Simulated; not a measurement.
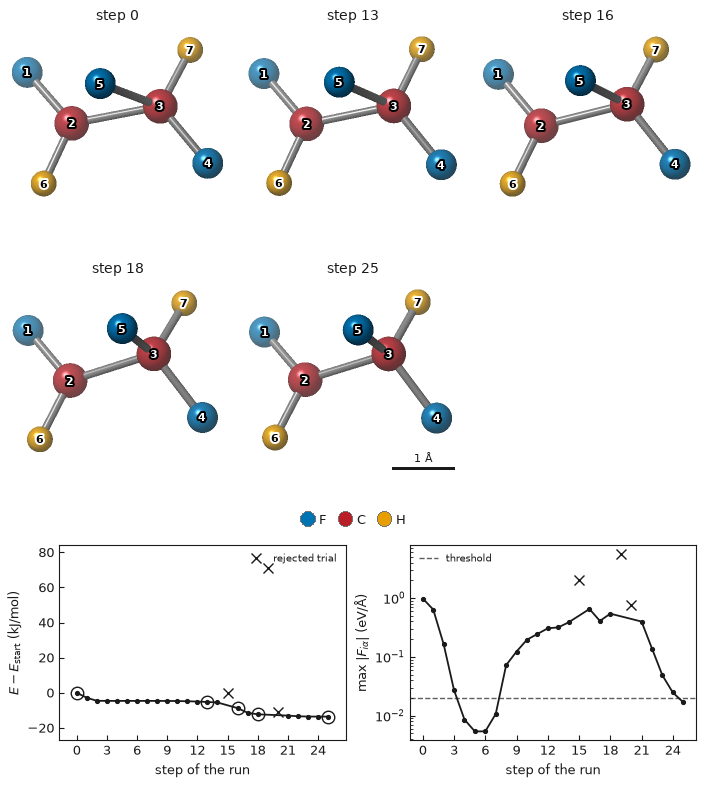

Frames of a relaxation of C₂H₂F₃ (charge +1), marked on the history of the run. A ball-and-stick model, seen at a tilt.

The run prepares the start of a later molecular dynamics calculation, from a guessed geometry.

Theory: RKS PBE0-D4/def2-SVP. Settings: no spin polarisation; force threshold 0.02 eV/Å; at most 40 steps.

What happens along the run?

Answer. F5 moves most after the best rigid fit: 0.47 Å. By element the largest moves are F 0.47 Å, C 0.24 Å, H 0.12 Å. Among the contacts that change: C2–F5 1.534 → 2.091 Å, C3–F5 1.531 → 1.358 Å, F1–C2 1.272 → 1.232 Å, C3–F4 1.273 → 1.307 Å. Bond angles that change, for instance: C2–C3–F5 61.3° → 93.4°, C2–C3–F4 119.7° → 110.2°, C2–C3–H7 122.8° → 115.4°. Over 22 accepted moves (25 points after the start) the energy falls by 13.6 kJ/mol. Largest force component: 0.98 eV/Å at the start, 0.017 eV/Å at the end. The line search rejected the trial steps at points 15, 19, 20 of the run, counted from 0. The forces were under the threshold at step 4 (counted from 0), but the run went on from there. From step 0 to 13: F5 moves most (0.09 Å), energy −5.26 kJ/mol. From step 13 to 16: F5 moves most (0.12 Å), energy −3.49 kJ/mol. From step 16 to 18: F5 moves most (0.24 Å), energy −3.53 kJ/mol. From step 18 to 25: F1 moves most (0.07 Å), energy −1.32 kJ/mol.

| step | E − E(0), kJ/mol | largest force component, eV/Å | note |
| --- | --- | --- | --- |
| 0 | 0.00 | 0.9788 |  |
| 1 | -2.87 | 0.6368 |  |
| 2 | -4.58 | 0.1640 |  |
| 3 | -4.63 | 0.0270 |  |
| 4 | -4.64 | 0.0086 |  |
| 5 | -4.64 | 0.0054 |  |
| 6 | -4.64 | 0.0054 |  |
| 7 | -4.64 | 0.0107 |  |
| 8 | -4.65 | 0.0722 |  |
| 9 | -4.67 | 0.1231 |  |
| 10 | -4.73 | 0.1956 |  |
| 11 | -4.84 | 0.2444 |  |
| 12 | -5.01 | 0.3055 |  |
| 13 | -5.26 | 0.3165 |  |
| 14 | -5.54 | 0.3860 |  |
| 15 | 0.04 | 2.0411 | rejected |
| 16 | -8.75 | 0.6504 |  |
| 17 | -11.41 | 0.4075 |  |
| 18 | -12.28 | 0.5421 |  |
| 19 | 70.79 | 5.6797 | rejected |
| 20 | -10.95 | 0.7467 | rejected |
| 21 | -13.00 | 0.3977 |  |
| 22 | -13.40 | 0.1385 |  |
| 23 | -13.54 | 0.0485 |  |
| 24 | -13.57 | 0.0248 |  |
| 25 | -13.60 | 0.0169 |  |

Timing: the PBE0-D4/def2-SVP relaxation behind this (7 atoms in its input) needed 74 s (wall time) on one thread of Arm Neoverse V1, with a peak memory of 0.15 GiB. Launch command: `dft run input.yaml --threads 1 --pin off --max-ram 2048MiB --backend cpu --events-out ev --progress --plain --runs-dir out`. The host was shared with other jobs. The program was a development build.
